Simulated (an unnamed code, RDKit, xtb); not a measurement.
# C5H8O2Si: which of the isomers drawn lies lowest?, part 2 of 2

Which of a sample of isomers of C5H8O2Si is the most stable in the gas at 298.15 K, and what are its properties? The sample is small against all isomers, and the most stable one of this formula need not be in it.

xtb, the unnamed code and PySCF; isolated molecules.

### 10 c727a at MP2/def2-TZVPP

File input.yaml:

```yaml
crystal:
  periodic: [false, false, false]
  atoms:
    - {symbol: C, position_ang: [-0.312605, 1.482430, -0.062375]}
    - {symbol: C, position_ang: [0.082033, -0.005477, -0.213091]}
    - {symbol: C, position_ang: [-1.139466, -0.896761, -0.213930]}
    - {symbol: C, position_ang: [-1.667401, -1.524883, 0.865327]}
    - {symbol: C, position_ang: [-1.152647, -1.485689, 2.266366]}
    - {symbol: O, position_ang: [-1.815431, -1.857696, 3.211344]}
    - {symbol: O, position_ang: [0.116112, -1.001172, 2.457106]}
    - {symbol: Si, position_ang: [1.199599, -0.615249, 1.189352]}
    - {symbol: H, position_ang: [-1.035341, 1.788270, -0.847109]}
    - {symbol: H, position_ang: [-0.790498, 1.670399, 0.920384]}
    - {symbol: H, position_ang: [0.575949, 2.140467, -0.142808]}
    - {symbol: H, position_ang: [0.610571, -0.133603, -1.183231]}
    - {symbol: H, position_ang: [-1.679311, -0.994357, -1.174154]}
    - {symbol: H, position_ang: [-2.604030, -2.094285, 0.768092]}
    - {symbol: H, position_ang: [2.126435, 0.433672, 1.724213]}
    - {symbol: H, position_ang: [1.962457, -1.846845, 0.790444]}
basis:
  gaussian:
    orbitals: def2-TZVPP
correlation:
  method: mp2
  frozen_orbitals: {H: 0, O: 1, C: 1, Si: 5}
```

Started as:

```sh
dft run input.yaml --threads 4 --pin off --max-ram 7830MiB --events-out events.jsonl --progress --plain --runs-dir runs
```

The log of the run:

```text
Warning: RAYON_NUM_THREADS=4 ignored (pool sized by the plan → 4); use --threads N
Functional definition: HF
  name "HF"
  exchange = exact_x
  correlation = 0
2236 factors; integrals over basis functions are off by at most 9.4e-4 eV
mean field evaluation 1: about -17213.5487 eV, gradient 5.2e1 eV
mean field evaluation 2: about -17213.9979 eV, gradient 5.3e1 eV
mean field evaluation 4: about -17220.3488 eV, gradient 6.6e0 eV
mean field evaluation 8: about -17220.4972 eV, gradient 6.1e-1 eV
mean field evaluation 16: about -17220.4998 eV, gradient 6.6e-6 eV
mean field -17220.49981843 eV, -632.8416958534 hartree, gradient 6.6e-6 eV, S^2 0.000000; 0 other end points of the search recorded, 0 dependent functions left out; unrestricted orbitals would lower it
12 core orbitals not correlated: weight in the atoms' cores, before any rotation towards them, 1.000 or more for the frozen orbitals, at most 0.000 for the correlated occupied ones
reference -17220.49981843 eV, -632.8416958534 hartree; 22, 22 occupied and 337, 337 virtual orbitals, 2236 factors
second order -37.80652350 eV of doubles, -0.00000000 eV of singles
Total energy: -17258.30634194 eV, -634.2310599659 hartree
```

It took 16 s on 4 threads of Arm Neoverse V1, shared host; peak memory 1.5 GiB.

### 11 c819b at CCSD(T)/def2-SVP

File input.yaml:

```yaml
crystal:
  periodic: [false, false, false]
  atoms:
    - {symbol: C, position_ang: [-1.594090, -2.399464, 1.121667]}
    - {symbol: C, position_ang: [-0.504890, -2.003930, 0.193163]}
    - {symbol: C, position_ang: [0.035921, -2.549964, -0.947012]}
    - {symbol: C, position_ang: [1.090114, -1.674784, -1.394494]}
    - {symbol: C, position_ang: [1.115735, -0.645707, -0.483107]}
    - {symbol: O, position_ang: [1.878406, 0.449084, -0.384097]}
    - {symbol: O, position_ang: [0.163961, -0.823038, 0.480891]}
    - {symbol: Si, position_ang: [1.736863, 1.614887, 0.858797]}
    - {symbol: H, position_ang: [-1.223514, -2.544645, 2.159244]}
    - {symbol: H, position_ang: [-2.400683, -1.636241, 1.165422]}
    - {symbol: H, position_ang: [-2.042442, -3.351812, 0.782112]}
    - {symbol: H, position_ang: [-0.286766, -3.484340, -1.420266]}
    - {symbol: H, position_ang: [1.741901, -1.783224, -2.265863]}
    - {symbol: H, position_ang: [2.797250, 2.613435, 0.518597]}
    - {symbol: H, position_ang: [0.378219, 2.252850, 0.837103]}
    - {symbol: H, position_ang: [1.999537, 0.995688, 2.200801]}
basis:
  gaussian:
    orbitals: def2-SVP
correlation:
  method: ccsd_t
  frozen_orbitals: {H: 0, O: 1, C: 1, Si: 5}
```

Started as:

```sh
dft run input.yaml --threads 4 --pin off --max-ram 7830MiB --events-out events.jsonl --progress --plain --runs-dir runs
```

The log of the run, shortened:

```text
Warning: RAYON_NUM_THREADS=4 ignored (pool sized by the plan → 4); use --threads N
Functional definition: HF
  name "HF"
[...]
1574 factors; integrals over basis functions are off by at most 1.2e-3 eV
[...]
mean field -17205.97133383 eV, -632.3077838920 hartree, gradient 1.9e-6 eV, S^2 0.000000; 0 other end points of the search recorded, 0 dependent functions left out; unrestricted orbitals would lower it
12 core orbitals not correlated: weight in the atoms' cores, before any rotation towards them, 1.000 or more for the frozen orbitals, at most 0.000 for the correlated occupied ones
reference -17205.97133383 eV, -632.3077838920 hartree; 22, 22 occupied and 122, 122 virtual orbitals, 1574 factors
second order -30.63711174 eV of doubles, -0.00000000 eV of singles
cycle   1  -31.11336840 eV  change   -4.8e-1 eV  update   1.4e-1
[...]
cycle  10  -32.21446879 eV  change    2.8e-6 eV  update   1.4e-5
perturbative correction -1.15734799 eV, -0.0425317541 hartree
Total energy: -17239.34315061 eV, -633.5341755384 hartree
```

Run time: 56 s. Hardware: 4 threads of Arm Neoverse V1, shared host; peak memory 1.6 GiB.

For c727a, c819b the log finds that unrestricted Hartree-Fock orbitals lie lower, a sign to watch the closed-shell reference there.

### 12 The ranking

Energies in kcal/mol from c727a; G adds the thermal terms to the CCSD(T)/def2-SVP + MP2/def2-TZVPP - MP2/def2-SVP energy. The columns left of the relaxed level are at the tight-binding geometries.

```csv
label,SMILES,spin,GFN2-xTB,HF/STO-3G,r2SCAN-D4/def2-SVP,PBE-D3(BJ)/def2-SVP,HF/def2-SVP,MP2/def2-SVP,CCSD(T)/def2-SVP + MP2/def2-TZVPP - MP2/def2-SVP,G,share at equilibrium,T1
c727a,C[C@@H]1C=CC(=O)O[SiH2]1,singlet,0.0,0.0,0.0,0.0,0.0,0.0,0.0,0.0,100.0 %,0.015
c819b,Cc1ccc(O[SiH3])o1,singlet,-16.4,-0.4,17.0,17.0,20.0,18.2,20.8,18.1,< 0.1 %,0.013
c423a,[SiH3]OC1=CCC=CO1,singlet,0.4,16.8,31.8,31.6,30.0,35.0,33.2,31.0,< 0.1 %,0.013
```

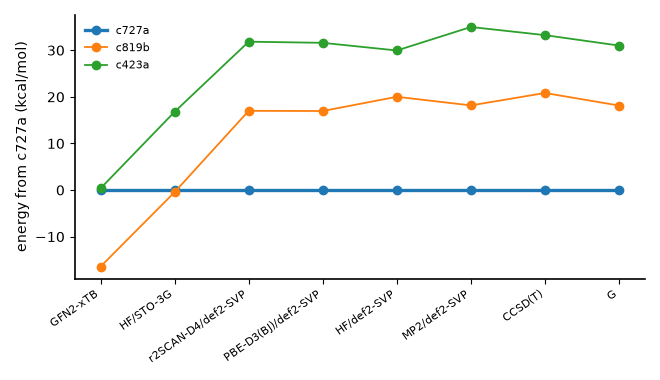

The finalists at each level, measured from c727a.

Lowest found: c727a, `C[C@@H]1C=CC(=O)O[SiH2]1`, a singlet. Bond lengths: C1–C2 1.547 Å, C2–C3 1.512 Å, C3–C4 1.356 Å, C4–C5 1.493 Å, C5–O6 1.213 Å, C5–O7 1.371 Å, C2–Si8 1.894 Å, O7–Si8 1.712 Å, C1–H9 1.110 Å, C1–H10 1.109 Å, C1–H11 1.109 Å, C2–H12 1.112 Å, C3–H13 1.106 Å, C4–H14 1.100 Å, Si8–H15 1.498 Å, Si8–H16 1.503 Å. Some angles: C1–C2–C3 111.2°, C1–C2–Si8 112.8°, C3–C2–Si8 106.7°, C2–C3–C4 126.0°, C3–C4–C5 126.9°, C4–C5–O6 122.3°, C4–C5–O7 117.3°, O6–C5–O7 120.4°, C5–O7–Si8 124.2°, C2–Si8–O7 104.3°.

```xyz
16

C    -0.3126    1.4824   -0.0624
C     0.0820   -0.0055   -0.2131
C    -1.1395   -0.8968   -0.2139
C    -1.6674   -1.5249    0.8653
C    -1.1526   -1.4857    2.2664
O    -1.8154   -1.8577    3.2113
O     0.1161   -1.0012    2.4571
Si    1.1996   -0.6152    1.1894
H    -1.0353    1.7883   -0.8471
H    -0.7905    1.6704    0.9204
H     0.5759    2.1405   -0.1428
H     0.6106   -0.1336   -1.1832
H    -1.6793   -0.9944   -1.1742
H    -2.6040   -2.0943    0.7681
H     2.1264    0.4337    1.7242
H     1.9625   -1.8468    0.7904
```

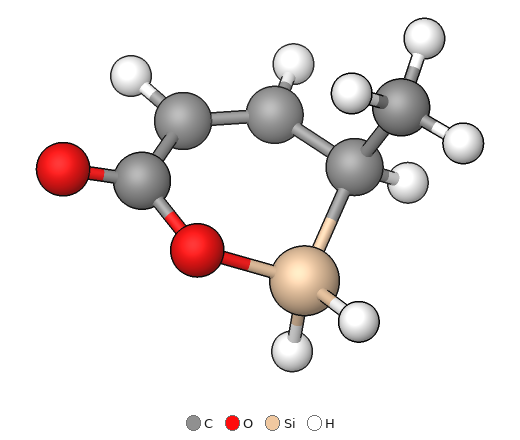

The lowest structure found, seen from a chosen angle (carbon grey, oxygen red, silicon light orange, hydrogen white).

### 13 Outcome

This closing draws on all 2 parts.

| quantity | value |
| --- | --- |
| lowest structure found | C[C@@H]1C=CC(=O)O[SiH2]1, singlet |
| next finalist | Cc1ccc(O[SiH3])o1, singlet, 18.1 kcal/mol higher in G |
| share at equilibrium, among the finalists | 100.0 % |
| funnel | 29 starts, 28 minima at GFN2-xTB, 7 screening runs, 3 relaxed, 3 ranked |

The lowest structure found is `C[C@@H]1C=CC(=O)O[SiH2]1`. Among the finalists first place is clear (18.1 kcal/mol); structures outside the list aren't covered. r2SCAN-D4/def2-SVP, PBE-D3(BJ)/def2-SVP, HF/def2-SVP and MP2/def2-SVP already put its bonding pattern lowest among the structures in one piece; GFN2-xTB and HF/STO-3G favour the singlet Cc1ccc(O[SiH3])o1. The search is not exhaustive (a finite list of starts, one conformer a finalist), so a lower isomer can't be ruled out. Only 14 drawn patterns were tried, so whole families of isomers are missing, and the result ranks this sample alone.
